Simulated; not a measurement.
## CF2InN: frequency calculation

System: CF2InN, SMILES N#[C][In]([F])[F].
Method: HF/STO-3G, RHF.

The geometry was optimised with HF/STO-3G. Figures and captions count atoms from 1; the log counts them from 0 in places.

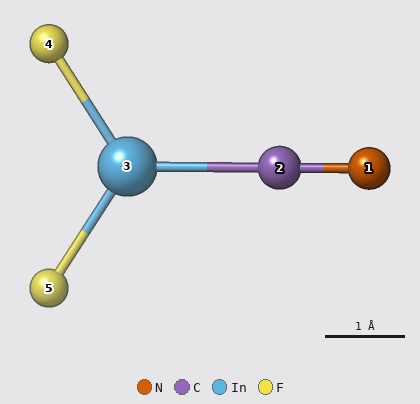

*The structure as given in the input (ball-and-stick view, seen on its broad side; atoms are numbered from 1 in the order of the input). Sticks mark near contacts.*

**Input file**
```yaml
crystal:
  periodic: [false, false, false]
  atoms:
    - {symbol: "N", position_ang: [1.258070, -1.543248, 1.539929]}
    - {symbol: C, position_ang: [0.682354, -0.838199, 0.825885]}
    - {symbol: In, position_ang: [-0.294404, 0.357986, -0.385572]}
    - {symbol: F, position_ang: [-1.816767, -0.175685, -1.325531]}
    - {symbol: F, position_ang: [0.220648, 2.125546, -0.696011]}
basis:
  gaussian:
    orbitals: STO-3G
hamiltonian:
  xc: hf
phonons:
  temperatures:
    t_min: 298.15
    t_max: 298.15
    t_step: 1
```

Run on 1 thread of Arm Neoverse V2, 24 GiB of memory available, shared host.

Run as:
```bash
dft run in.yaml --threads 1 --pin off --max-ram 3480MiB --events-out events.jsonl --progress --plain --runs-dir runs
```

**Output**
```
Functional definition: HF
  name "HF"
  exchange = exact_x
  correlation = 0
676 factors; integrals over basis functions are off by at most 1.2e-5 eV
mean field evaluation 1: about -162449.5133 eV, gradient 3.9e1 eV
mean field evaluation 2: about -162449.5555 eV, gradient 3.9e1 eV
mean field evaluation 4: about -162455.3342 eV, gradient 3.2e0 eV
mean field evaluation 8: about -162455.3971 eV, gradient 1.0e-3 eV
mean field -162455.39709729 eV, -5970.1257271022 hartree, gradient 1.5e-5 eV, S^2 0.000000; 0 other end points of the search recorded, 0 dependent functions left out
the calculation of the forces begins
reference -162455.39709729 eV, -5970.1257271022 hartree; 40, 40 occupied and 7, 7 virtual orbitals, 676 factors
these checks for a lower state are left out or cut short: stability, starts, cluster_reference, orbital_swaps, neighbouring_geometries, increment
676 factors; integrals over basis functions are off by at most 1.2e-5 eV
mean field evaluation 16: about -162455.3968 eV, gradient 3.1e-4 eV
mean field -162455.39679101 eV, -5970.1257158465 hartree, gradient 2.2e-6 eV, S^2 0.000000; 0 other end points of the search recorded, 0 dependent functions left out
[... from here on the field's lines of each further geometry are left out, up to the last ...]
the calculation of the forces begins
reference -162455.39707634 eV, -5970.1257263325 hartree; 40, 40 occupied and 7, 7 virtual orbitals, 676 factors
these checks for a lower state are left out or cut short: stability, starts, cluster_reference, orbital_swaps, neighbouring_geometries, increment
676 factors; integrals over basis functions are off by at most 1.2e-5 eV
mean field -162455.39707536 eV, -5970.1257262965 hartree, gradient 2.1e-6 eV, S^2 0.000000; 0 other end points of the search recorded, 0 dependent functions left out
the calculation of the forces begins
reference -162455.39707536 eV, -5970.1257262965 hartree; 40, 40 occupied and 7, 7 virtual orbitals, 676 factors
Total energy: -162455.39709729 eV, -5970.1257271022 hartree
Atom 0 at     1.258070    -1.543248     1.539929 Å, force     0.000235    -0.000265     0.000206 eV/Å
Atom 1 at     0.682354    -0.838199     0.825885 Å, force    -0.000451     0.000393     0.000023 eV/Å
Atom 2 at    -0.294404     0.357986    -0.385572 Å, force     0.000554    -0.000305    -0.000678 eV/Å
Atom 3 at    -1.816767    -0.175685    -1.325531 Å, force    -0.000164     0.000094     0.000226 eV/Å
Atom 4 at     0.220648     2.125546    -0.696011 Å, force    -0.000174     0.000082     0.000223 eV/Å
Dipole moment:    -0.193987     0.237439    -0.240133 e Å
Vibrations: 103.49 130.56 146.91 324.76 363.33 409.90 641.03 645.72 2645.84 cm⁻¹, zero-point energy 0.335473 eV
```

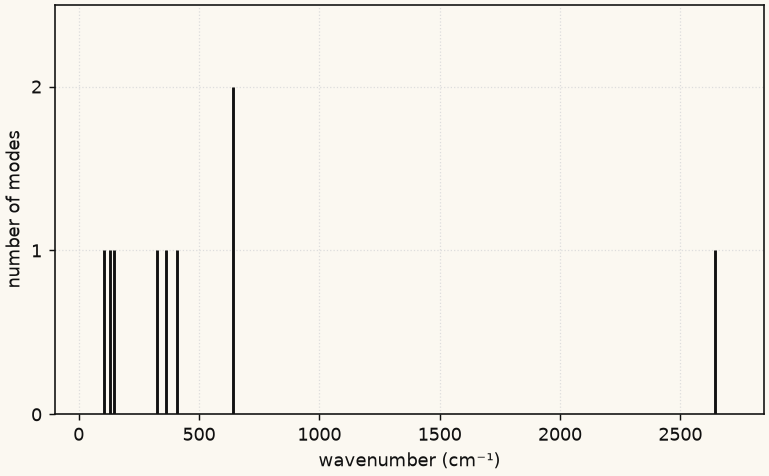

*Harmonic vibrational wavenumbers from the force constants; neighbouring modes closer than 12 cm⁻¹ are counted in one stick.*

9 modes from 103 to 2646 cm⁻¹, none imaginary.

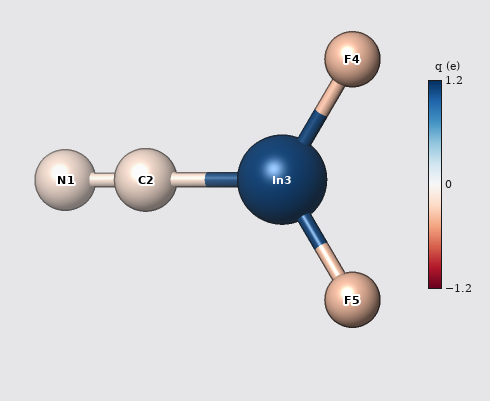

*Mulliken charges, as the colour of each atom (ball-and-stick view, seen at an oblique angle; atoms are numbered from 1 in the order of the input).*

By element: N −0.21, C −0.22, In +1.13 and F −0.35 e.

**Key numbers**

```csv
quantity,value
outcome,converged
total energy,−5970.125727 hartree
basis functions,47
largest force,0.001 eV/Å
zero-point energy,0.012328 hartree
dipole moment,1.87 D
"wavenumbers, lowest and highest",103 and 2646 cm⁻¹
wall time,18 s
peak memory,0.12 GiB
```
